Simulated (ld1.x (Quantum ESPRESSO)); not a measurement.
# Pseudopotential generation for Yb: ultrasoft, PBE, part 2 of 2

Task: generate the file, and judge it by its errors in other configurations, its logarithmic derivatives, its ghosts and its cutoff.

ld1.x (Quantum ESPRESSO) 7.5; PBE, scalar-relativistic. Earlier steps stand in the parts before.

## 3. Configuration tests

Yb.test.in

```
 &input
   title='Yb', zed=70., rel=1, dft='PBE', iswitch=2,
   config='[Xe] 4f14 5d0 6s1.5 6p0.5'
 /
 &test
   file_pseudo='Yb.UPF', nconf=8,
   configts(1)='4f14 5s2 5p6 5d0 6s1.5 6p0.5',
   configts(2)='4f14 5s2 5p6 5d0 6s2 6p0',
   configts(3)='4f14 5s2 5p6 5d0 6s1 6p0',
   configts(4)='4f14 5s2 5p6 5d0 6s0 6p0',
   configts(5)='4f14 5s2 5p6 5d0 6s0 6p1',
   configts(6)='4f14 5s2 5p6 5d1 6s1 6p0',
   configts(7)='4f14 5s2 5p6 5d0.5 6s1.5 6p0',
   configts(8)='4f13 5s2 5p6 5d1 6s2 6p0'
 /
```

On the command line:

```sh
ld1.x < Yb.test.in > Yb.test.out
```

Yb.test.out, the pseudopotential blocks, each with the warnings that came before it:

```text
     ---------------------- Testing the pseudopotential ----------------------

     Yb
     scalar relativistic calculation

     atomic number is 70.00   valence charge is 24.00
     dft =PBE   lsd =0 sic =0 latt =0  beta=0.20 tr2=1.0E-14
     mesh =1269 r(mesh) =  99.63413 xmin = -7.00 dx = 0.01250

     n l     nl             e AE (Ry)        e PS (Ry)    De AE-PS (Ry)
     4 3     4F   1(14.00)       -0.28128       -0.28124       -0.00004
     1 0     5S   1( 2.00)       -4.09888       -4.09884       -0.00004
     2 1     5P   1( 6.00)       -2.07712       -2.07709       -0.00003
     3 2     5D   1( 0.00)       -0.08963       -0.08962       -0.00001
     2 0     6S   1( 1.50)       -0.32301       -0.32300       -0.00001
     3 1     6P   1( 0.50)       -0.10810       -0.10810       -0.00000

     eps = 1.8E-15  iter = 15

     Etot =  -28119.512845 Ry,  -14059.756423 Ha, -382585.462539 eV
     Etotps =  -494.580128 Ry,    -247.290064 Ha,   -6729.105449 eV

     Ekin =     425.539837 Ry,     212.769919 Ha,    5789.764438 eV
     Encl =   -1305.568624 Ry,    -652.784312 Ha,  -17763.166054 eV
     Ehrt =     483.117444 Ry,     241.558722 Ha,    6573.147686 eV
     Ecxc =     -44.492335 Ry,     -22.246168 Ha,    -605.349063 eV
     Epseu=     -53.176450 Ry,     -26.588225 Ha,    -723.502456 eV

     ---------------------- End of pseudopotential test ----------------------

     ---------------------- Testing the pseudopotential ----------------------

     Yb
     scalar relativistic calculation

     atomic number is 70.00   valence charge is 24.00
     dft =PBE   lsd =0 sic =0 latt =0  beta=0.20 tr2=1.0E-14
     mesh =1269 r(mesh) =  99.63413 xmin = -7.00 dx = 0.01250

     n l     nl             e AE (Ry)        e PS (Ry)    De AE-PS (Ry)
     4 3     4F   1(14.00)       -0.22136       -0.22187        0.00050
     1 0     5S   1( 2.00)       -4.03678       -4.03637       -0.00040
     2 1     5P   1( 6.00)       -2.01541       -2.01524       -0.00017
     3 2     5D   1( 0.00)       -0.04894       -0.04895        0.00002
     2 0     6S   1( 2.00)       -0.28800       -0.28799       -0.00001
     3 1     6P   1( 0.00)       -0.08127       -0.08127        0.00001

     eps = 5.5E-15  iter = 14

     Etot =  -28119.618122 Ry,  -14059.809061 Ha, -382586.894904 eV
     Etotps =  -494.685458 Ry,    -247.342729 Ha,   -6730.538537 eV
     dEtot_ae =      -0.105277 Ry
     dEtot_ps =      -0.105330 Ry,   Delta E=       0.000053 Ry

     Ekin =     425.527517 Ry,     212.763759 Ha,    5789.596816 eV
     Encl =   -1306.969361 Ry,    -653.484681 Ha,  -17782.224052 eV
     Ehrt =     484.527787 Ry,     242.263893 Ha,    6592.336375 eV
     Ecxc =     -44.538833 Ry,     -22.269416 Ha,    -605.981689 eV
     Epseu=     -53.232568 Ry,     -26.616284 Ha,    -724.265987 eV

     ---------------------- End of pseudopotential test ----------------------

     ---------------------- Testing the pseudopotential ----------------------

     Yb
     scalar relativistic calculation

     atomic number is 70.00   valence charge is 24.00
     dft =PBE   lsd =0 sic =0 latt =0  beta=0.20 tr2=1.0E-14
     mesh =1269 r(mesh) =  99.63413 xmin = -7.00 dx = 0.01250

     n l     nl             e AE (Ry)        e PS (Ry)    De AE-PS (Ry)
     4 3     4F   1(14.00)       -0.71593       -0.71256       -0.00337
     1 0     5S   1( 2.00)       -4.53711       -4.53854        0.00143
     2 1     5P   1( 6.00)       -2.51482       -2.51586        0.00104
     3 2     5D   1( 0.00)       -0.47471       -0.47558        0.00087
     2 0     6S   1( 1.00)       -0.68165       -0.68187        0.00021
     3 1     6P   1( 0.00)       -0.40642       -0.40668        0.00026

     eps = 3.0E-15  iter = 13

     Etot =  -28119.138079 Ry,  -14059.569039 Ha, -382580.363581 eV
     Etotps =  -494.205134 Ry,    -247.102567 Ha,   -6724.003399 eV
     dEtot_ae =       0.374767 Ry
     dEtot_ps =       0.374994 Ry,   Delta E=      -0.000227 Ry

     Ekin =     425.131568 Ry,     212.565784 Ha,    5784.209658 eV
     Encl =   -1295.306452 Ry,    -647.653226 Ha,  -17623.542092 eV
     Ehrt =     472.974889 Ry,     236.487444 Ha,    6435.151191 eV
     Ecxc =     -44.251841 Ry,     -22.125920 Ha,    -602.076965 eV
     Epseu=     -52.753298 Ry,     -26.376649 Ha,    -717.745190 eV

     ---------------------- End of pseudopotential test ----------------------

     ---------------------- Testing the pseudopotential ----------------------

     Yb
     scalar relativistic calculation

     atomic number is 70.00   valence charge is 24.00
     dft =PBE   lsd =0 sic =0 latt =0  beta=0.20 tr2=1.0E-14
     mesh =1269 r(mesh) =  99.63413 xmin = -7.00 dx = 0.01250

     n l     nl             e AE (Ry)        e PS (Ry)    De AE-PS (Ry)
     4 3     4F   1(14.00)       -1.29606       -1.28619       -0.00987  !
     1 0     5S   1( 2.00)       -5.12455       -5.12856        0.00401
     2 1     5P   1( 6.00)       -3.09810       -3.10117        0.00307
     3 2     5D   1( 0.00)       -0.98342       -0.98772        0.00430
     2 0     6S   1( 0.00)       -1.12126       -1.12247        0.00121
     3 1     6P   1( 0.00)       -0.76823       -0.77057        0.00234

     eps = 7.6E-15  iter = 12

     Etot =  -28118.238053 Ry,  -14059.119027 Ha, -382568.118113 eV
     Etotps =  -493.304153 Ry,    -246.652077 Ha,   -6711.744923 eV
     dEtot_ae =       1.274792 Ry
     dEtot_ps =       1.275975 Ry,   Delta E=      -0.001183 Ry

     Ekin =     424.269089 Ry,     212.134544 Ha,    5772.475023 eV
     Encl =   -1281.698034 Ry,    -640.849017 Ha,  -17438.390121 eV
     Ehrt =     459.951636 Ry,     229.975818 Ha,    6257.960806 eV
     Ecxc =     -43.954646 Ry,     -21.977323 Ha,    -598.033427 eV
     Epseu=     -51.872198 Ry,     -25.936099 Ha,    -705.757205 eV

     ---------------------- End of pseudopotential test ----------------------

     ---------------------- Testing the pseudopotential ----------------------

     Yb
     scalar relativistic calculation

     atomic number is 70.00   valence charge is 24.00
     dft =PBE   lsd =0 sic =0 latt =0  beta=0.20 tr2=1.0E-14
     mesh =1269 r(mesh) =  99.63413 xmin = -7.00 dx = 0.01250

     n l     nl             e AE (Ry)        e PS (Ry)    De AE-PS (Ry)
     4 3     4F   1(14.00)       -0.82539       -0.82205       -0.00334
     1 0     5S   1( 2.00)       -4.65066       -4.65148        0.00081
     2 1     5P   1( 6.00)       -2.62632       -2.62642        0.00011
     3 2     5D   1( 0.00)       -0.55669       -0.55756        0.00087
     2 0     6S   1( 0.00)       -0.74517       -0.74509       -0.00008
     3 1     6P   1( 1.00)       -0.46383       -0.46395        0.00012

     eps = 5.4E-15  iter = 16

     Etot =  -28118.859649 Ry,  -14059.429825 Ha, -382576.575353 eV
     Etotps =  -493.926714 Ry,    -246.963357 Ha,   -6720.215292 eV
     dEtot_ae =       0.653196 Ry
     dEtot_ps =       0.653414 Ry,   Delta E=      -0.000218 Ry

     Ekin =     425.343344 Ry,     212.671672 Ha,    5787.091006 eV
     Encl =   -1292.683551 Ry,    -646.341776 Ha,  -17587.855702 eV
     Ehrt =     470.468977 Ry,     235.234489 Ha,    6401.056531 eV
     Ecxc =     -44.171161 Ry,     -22.085581 Ha,    -600.979265 eV
     Epseu=     -52.884322 Ry,     -26.442161 Ha,    -719.527863 eV

     ---------------------- End of pseudopotential test ----------------------

     ---------------------- Testing the pseudopotential ----------------------

     Yb
     scalar relativistic calculation

     atomic number is 70.00   valence charge is 24.00
     dft =PBE   lsd =0 sic =0 latt =0  beta=0.20 tr2=1.0E-14
     mesh =1269 r(mesh) =  99.63413 xmin = -7.00 dx = 0.01250

     n l     nl             e AE (Ry)        e PS (Ry)    De AE-PS (Ry)
     4 3     4F   1(14.00)       -0.20551       -0.21150        0.00599  !
     1 0     5S   1( 2.00)       -4.01598       -4.01811        0.00214
     2 1     5P   1( 6.00)       -1.99837       -2.00051        0.00214
     3 2     5D   1( 1.00)       -0.05280       -0.05325        0.00044
     2 0     6S   1( 1.00)       -0.29286       -0.29296        0.00010
     3 1     6P   1( 0.00)       -0.09301       -0.09294       -0.00006

     eps = 8.7E-15  iter = 17

     Etot =  -28119.378628 Ry,  -14059.689314 Ha, -382583.636425 eV
     Etotps =  -494.445936 Ry,    -247.222968 Ha,   -6727.279671 eV
     dEtot_ae =       0.134217 Ry
     dEtot_ps =       0.134192 Ry,   Delta E=       0.000025 Ry

     Ekin =     425.051790 Ry,     212.525895 Ha,    5783.124222 eV
     Encl =   -1307.092713 Ry,    -653.546357 Ha,  -17783.902338 eV
     Ehrt =     484.796618 Ry,     242.398309 Ha,    6595.994016 eV
     Ecxc =     -44.565929 Ry,     -22.282964 Ha,    -606.350348 eV
     Epseu=     -52.635703 Ry,     -26.317852 Ha,    -716.145224 eV

     ---------------------- End of pseudopotential test ----------------------

     ---------------------- Testing the pseudopotential ----------------------

     Yb
     scalar relativistic calculation

     atomic number is 70.00   valence charge is 24.00
     dft =PBE   lsd =0 sic =0 latt =0  beta=0.20 tr2=1.0E-14
     mesh =1269 r(mesh) =  99.63413 xmin = -7.00 dx = 0.01250

     n l     nl             e AE (Ry)        e PS (Ry)    De AE-PS (Ry)
     4 3     4F   1(14.00)       -0.21011       -0.21345        0.00334
     1 0     5S   1( 2.00)       -4.02288       -4.02370        0.00082
     2 1     5P   1( 6.00)       -2.00351       -2.00448        0.00097
     3 2     5D   1( 0.50)       -0.04912       -0.04940        0.00028
     2 0     6S   1( 1.50)       -0.28889       -0.28898        0.00009
     3 1     6P   1( 0.00)       -0.08650       -0.08651        0.00001

     eps = 1.3E-15  iter = 16

     Etot =  -28119.498494 Ry,  -14059.749247 Ha, -382585.267282 eV
     Etotps =  -494.565776 Ry,    -247.282888 Ha,   -6728.910181 eV
     dEtot_ae =       0.014351 Ry
     dEtot_ps =       0.014352 Ry,   Delta E=      -0.000001 Ry

     Ekin =     425.270292 Ry,     212.635146 Ha,    5786.097086 eV
     Encl =   -1307.104951 Ry,    -653.552476 Ha,  -17784.068845 eV
     Ehrt =     484.738651 Ry,     242.369326 Ha,    6595.205331 eV
     Ecxc =     -44.554458 Ry,     -22.277229 Ha,    -606.194286 eV
     Epseu=     -52.915310 Ry,     -26.457655 Ha,    -719.949468 eV

     ---------------------- End of pseudopotential test ----------------------

     Warning: n=4, l=3 expected 0 nodes, found 1
     ---------------------- Testing the pseudopotential ----------------------

     Yb
     scalar relativistic calculation

     atomic number is 70.00   valence charge is 24.00
     dft =PBE   lsd =0 sic =0 latt =0  beta=0.20 tr2=1.0E-14
     mesh =1269 r(mesh) =  99.63413 xmin = -7.00 dx = 0.01250

     n l     nl             e AE (Ry)        e PS (Ry)    De AE-PS (Ry)
     4 3     4F   1(13.00)       -0.70649       -0.71599        0.00950  !
     1 0     5S   1( 2.00)       -4.36142       -4.29222       -0.06920  !
     2 1     5P   1( 6.00)       -2.27997       -2.24444       -0.03553  !
     3 2     5D   1( 1.00)       -0.13672       -0.13037       -0.00635  !
     2 0     6S   1( 2.00)       -0.33616       -0.32888       -0.00728  !
     3 1     6P   1( 0.00)       -0.09848       -0.09429       -0.00419

     eps = 7.9E-15  iter = 16

     Etot =  -28119.247771 Ry,  -14059.623885 Ha, -382581.856019 eV
     Etotps =  -494.301833 Ry,    -247.150917 Ha,   -6725.319050 eV
     dEtot_ae =       0.265074 Ry
     dEtot_ps =       0.278295 Ry,   Delta E=      -0.013221 Ry

     Ekin =     418.500927 Ry,     209.250464 Ha,    5693.995190 eV
     Encl =   -1292.386456 Ry,    -646.193228 Ha,  -17583.813518 eV
     Ehrt =     475.617273 Ry,     237.808636 Ha,    6471.102656 eV
     Ecxc =     -43.815148 Ry,     -21.907574 Ha,    -596.135462 eV
     Epseu=     -52.218429 Ry,     -26.109214 Ha,    -710.467916 eV

     ---------------------- End of pseudopotential test ----------------------
```

Excitation and ionisation energies from 4f14 5s2 5p6 5d0 6s1.5 6p0.5, with the error of the potential. A star marks tests that logged a warning.

```csv
valence configuration,charge,ΔE all-electron (eV),error AE − PS (meV)
4f14 5s2 5p6 5d0 6s2 6p0,0,-1.432,+0.7
4f14 5s2 5p6 5d0 6s1 6p0,+1,5.099,-3.1
4f14 5s2 5p6 5d0 6s0 6p0,+2,17.344,-16
4f14 5s2 5p6 5d0 6s0 6p1,+1,8.887,-3.0
4f14 5s2 5p6 5d1 6s1 6p0,0,1.826,+0.3
4f14 5s2 5p6 5d0.5 6s1.5 6p0,0,0.195,0.0
4f13 5s2 5p6 5d1 6s2 6p0 *,0,3.607,-180
```

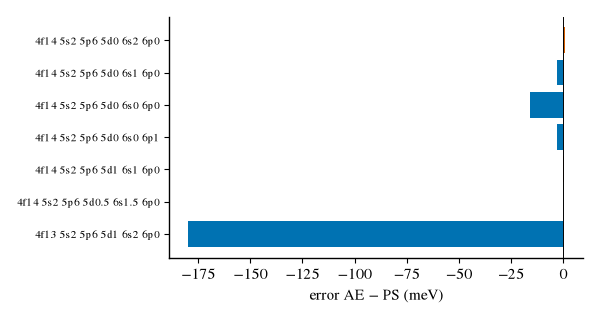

Error of the potential in each test configuration.

## 4. Scattering by logarithmic derivatives

Taken from the files of the generation run. The phase is arctan(r·u′/u) with u = r·R, unwrapped, with energies in Ry. A pole is an energy at which the radial function vanishes at the test radius. The pseudo phase is shifted by a multiple of π to meet the all-electron one at the reference energy. Levels narrower than the energy grid can be missing from the poles. Left out: p, d, where the overlap operator is not positive , so their phases aren't trusted. The last column is the largest difference on the grid between −1 and +1 Ry.

```tsv
channel	radius (bohr)	reference (Ry)	poles AE	poles PS	window around the reference with phases within 0.05 rad (Ry)	largest difference near zero (rad)
s	3.70	-0.32	-4.08, 0.58, 4.93	-4.08, 0.58, 4.97	above -4.1	0.000
f	3.70	-0.28	-0.27, 2.24	-0.27, 2.24	the whole range	0.004
```

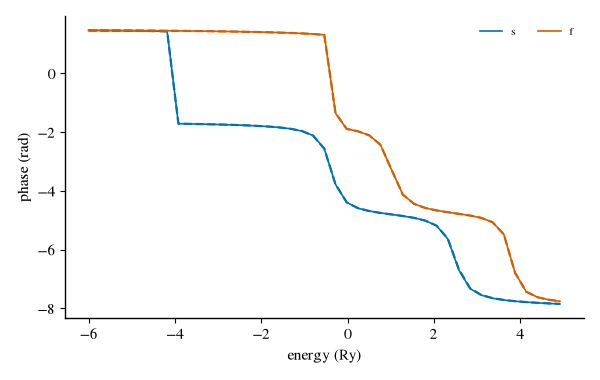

Phases by channel: all-electron solid, pseudo dashed.

## 5. Plane-wave convergence, by spherical Bessel functions

This step uses the generator's waves and projectors in a separate script. Basis: spherical Bessel functions vanishing at 20 bohr, q² up to the cutoff; potential fixed at the reference.

No cutoffs are read. The overlap operator is not positive in p, d (lowest eigenvalue -0.501), so the test is not defined there. Ghost test: ghost state, bound below the all-electron valence or empty levels of the same l: s at -131.1 eV (p, d not tested).

## 6. Outcome

The summary covers parts 1 to 2.

| quantity | value |
| --- | --- |
| cutoffs | not determined |
| bound ghosts | s at -131.07 eV |
| largest test error (AE − PS) | -180 meV, for 4f13 5s2 5p6 5d1 6s2 6p0 (this test logged a warning) |
| largest phase difference near zero energy, channels read | 0.004 rad |
| lowest eigenvalue of the overlap (Bessel basis) | -0.501 (d) |
| density cutoff estimated by the generator | 1363 Ry |

In words: It has a bound ghost (s), a state that the atom doesn't have, and that rules the file out. The overlap operator is not positive definite in p, d, so a plane-wave run would break down once the basis is large enough. By total energies transferability is poor: the largest error is 180 meV on 3.6 eV, for 4f13 5s2 5p6 5d1 6s2 6p0. No cutoffs are read. Near zero energy the phases of the channels with partial waves that could be evaluated agree within 0.004 rad.

Cost: the run behind this needed 3.2 s of wall time on one thread of Arm Neoverse V2. The machine was shared, so the time is rough.
